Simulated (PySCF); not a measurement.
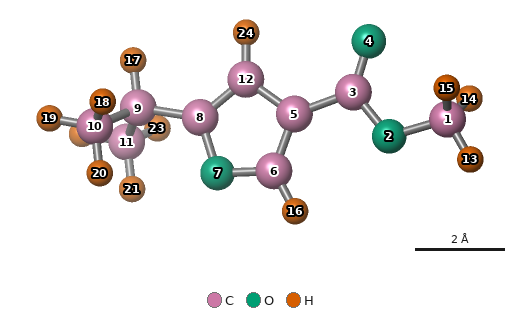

**Figure 1.** The input geometry (ball-and-stick view, seen at a tilt; atoms are numbered from 1 in the order of the input). Bond lengths as drawn: C–C 1.36 to 1.53 Å, C–H 1.07 to 1.09 Å and C–O 1.21 to 1.42 Å.

# C₉H₁₂O₃: NMR shielding calculation

The run: NMR shielding calculation of C₉H₁₂O₃, SMILES COC(=O)c1coc(C(C)C)c1. Method and program: GIAO PBE0/6-31G* NMR shielding, non-relativistic, gas phase (PySCF 2.14.0).

The geometry comes from this level: GFN2-xTB. Figures and captions count atoms from 1; the log counts them from 0 in places.

Input file:
```
{"job": {"xc": "PBE0", "basis": "6-31G*", "kind": "nmr", "pop": false}, "charge": 0, "multiplicity": 1}
C      4.837422     0.043115     0.074856
O      3.479068     0.105881     0.481936
C      2.570923    -0.108580    -0.489011
O      2.869161    -0.341598    -1.633741
C      1.203552    -0.021837     0.026162
C      0.794146     0.240963     1.307115
O     -0.536693     0.237156     1.382625
C     -1.022599    -0.029580     0.145235
C     -2.504508    -0.090912    -0.045436
C     -3.136377     1.259531     0.301014
C     -3.101304    -1.205313     0.817667
C      0.006723    -0.197545    -0.728596
H      5.430477     0.235512     0.965084
H      5.066641    -0.943246    -0.334095
H      5.039506     0.794269    -0.691745
H      1.350768     0.436685     2.201574
H     -2.688327    -0.314842    -1.100612
H     -2.717798     2.046606    -0.321914
H     -4.210881     1.223322     0.140351
H     -2.947702     1.503558     1.343598
H     -2.917005    -1.002322     1.869799
H     -4.174610    -1.269654     0.657764
H     -2.654007    -2.163707     0.564400
H     -0.048310    -0.417697    -1.773837
```

The first line tells a small driver script what to run in PySCF; the rest is the geometry in Å.

Launched with:
```bash
OMP_NUM_THREADS=1 python <driver script> task.json out
```

Output:
```
coarse grid: 20472 points
cycle   1  E = -575.1062799779  dE =  2.194e+00  |g| = 9.671e-01  |ddm| = 4.826e+00
cycle   2  E = -574.7590349833  dE =  3.472e-01  |g| = 1.653e+00  |ddm| = 2.166e+00
cycle   3  E = -575.2773216887  dE = -5.183e-01  |g| = 3.187e-01  |ddm| = 1.577e+00
cycle   4  E = -575.2971472887  dE = -1.983e-02  |g| = 8.929e-02  |ddm| = 3.211e-01
cycle   5  E = -575.2984813202  dE = -1.334e-03  |g| = 2.689e-02  |ddm| = 7.637e-02
cycle   6  E = -575.2986348014  dE = -1.535e-04  |g| = 7.496e-03  |ddm| = 2.892e-02
cycle   7  E = -575.2986456596  dE = -1.086e-05  |g| = 3.261e-03  |ddm| = 9.581e-03
cycle   8  E = -575.2986481091  dE = -2.449e-06  |g| = 9.045e-04  |ddm| = 3.759e-03
final grid: 198960 points
cycle   9  E = -575.1912931847  dE = -3.403e-05  |g| = 1.474e-02  |ddm| = 3.680e-02
cycle  10  E = -575.1912469909  dE =  4.619e-05  |g| = 2.160e-02  |ddm| = 2.838e-02
cycle  11  E = -575.1913385676  dE = -9.158e-05  |g| = 3.035e-03  |ddm| = 1.727e-02
cycle  12  E = -575.1913404416  dE = -1.874e-06  |g| = 5.572e-04  |ddm| = 2.709e-03
cycle  13  E = -575.1913405035  dE = -6.191e-08  |g| = 1.622e-04  |ddm| = 6.015e-04
cycle  14  E = -575.1913405083  dE = -4.782e-09  |g| = 5.684e-05  |ddm| = 1.626e-04
cycle  15  E = -575.1913405089  dE = -6.280e-10  |g| = 2.483e-05  |ddm| = 7.861e-05
```

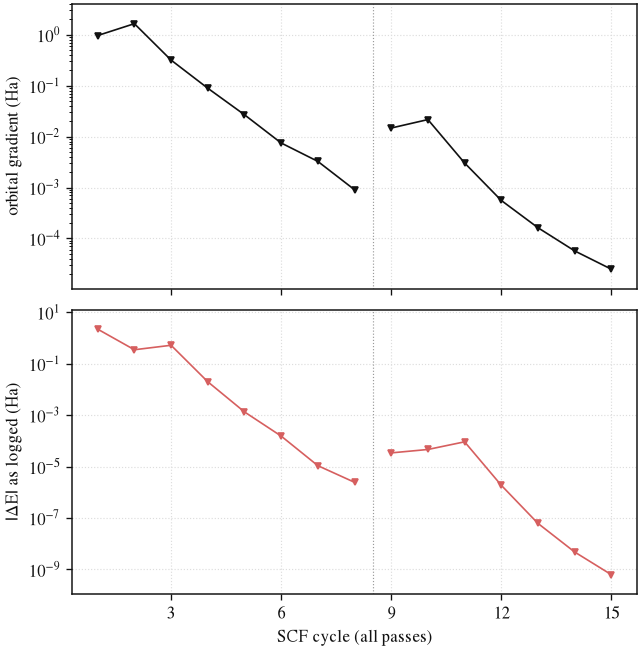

**Figure 2.** Convergence of the self-consistent field: orbital gradient and size of the energy change against the SCF cycle. The dotted line marks the change from a coarse to the final integration grid. The first 8 cycles use a coarse grid, the final grid takes over at cycle 9, and the field converges after 15 cycles in all.

```
converged SCF energy = -575.1913405089

GIAO shielding tensors (ppm)
atom      isotropic    diamagn.    paramagn.     s11        s22        s33       span
  0 C      145.973     237.482     -91.509    118.645    132.823    186.451     67.806
  1 O      178.646     396.684    -218.037     12.733    244.271    278.934    266.201
  2 C       41.969     250.149    -208.180    -42.914     76.527     92.295    135.209
  3 O      -45.071     401.123    -446.195   -298.825   -166.195    329.806    628.631
  4 C       78.581     258.256    -179.674     20.237     69.568    145.940    125.703
  5 C       57.212     262.249    -205.037    -10.130     58.658    123.107    133.236
  6 O       69.989     402.524    -332.535    -68.296      4.540    273.723    342.019
  7 C       44.077     255.940    -211.863    -28.528     52.350    108.409    136.937
  8 C      164.869     245.780     -80.912    157.815    163.195    173.596     15.781
  9 C      173.591     248.088     -74.497    160.475    166.986    193.311     32.836
 10 C      173.589     247.924     -74.335    160.443    167.022    193.301     32.858
 11 C       92.179     264.651    -172.472     19.714     91.821    165.002    145.288
 12 H       28.821      26.261       2.559     24.932     27.608     33.922      8.989
 13 H       28.387      25.252       3.134     24.536     26.401     34.223      9.688
 14 H       28.391      25.316       3.076     24.541     26.401     34.232      9.692
 15 H       24.704      32.032      -7.329     21.107     25.485     27.518      6.410
 16 H       29.361      32.520      -3.159     25.672     28.085     34.324      8.652
 17 H       31.132      30.394       0.738     26.966     29.453     36.977     10.011
 18 H       31.195      30.233       0.963     27.189     28.681     37.716     10.527
 19 H       30.901      30.820       0.082     26.796     30.457     35.452      8.657
 20 H       30.902      30.702       0.200     26.812     30.438     35.456      8.644
 21 H       31.194      30.136       1.057     27.191     28.672     37.718     10.527
 22 H       31.133      30.244       0.889     26.966     29.464     36.970     10.004
 23 H       25.958      34.573      -8.615     22.806     25.591     29.477      6.671
```

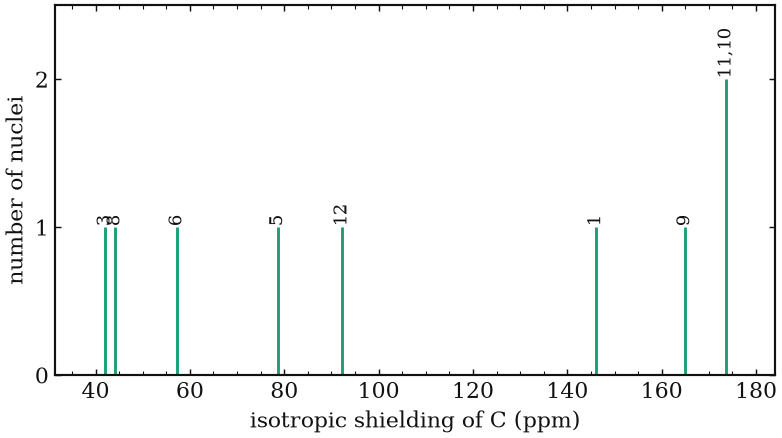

**Figure 3.** Isotropic shieldings of the carbon nuclei in this fixed geometry, labelled by atom number; shielding grows to the right, so chemical shift grows to the left. The least shielded is C3 (42.0 ppm), the most shielded C10 (173.6 ppm).

Key numbers:

```json
{"quantity": "outcome", "value": "converged"}
{"quantity": "total energy", "value": "−575.191341 hartree"}
{"quantity": "HOMO", "value": "−6.39 eV"}
{"quantity": "LUMO", "value": "−0.42 eV"}
{"quantity": "dipole moment", "value": "1.70 D"}
{"quantity": "isotropic shielding, C", "value": "42.0 to 173.6 ppm"}
{"quantity": "isotropic shielding, O", "value": "−45.1 to 178.6 ppm"}
{"quantity": "isotropic shielding, H", "value": "24.7 to 31.2 ppm"}
{"quantity": "hardware", "value": "1 CPU thread, shared host"}
{"quantity": "wall time", "value": "62 s"}
{"quantity": "peak memory", "value": "0.93 GiB"}
```

Hardware used: one thread of Arm Neoverse N1. The machine was shared with other jobs.
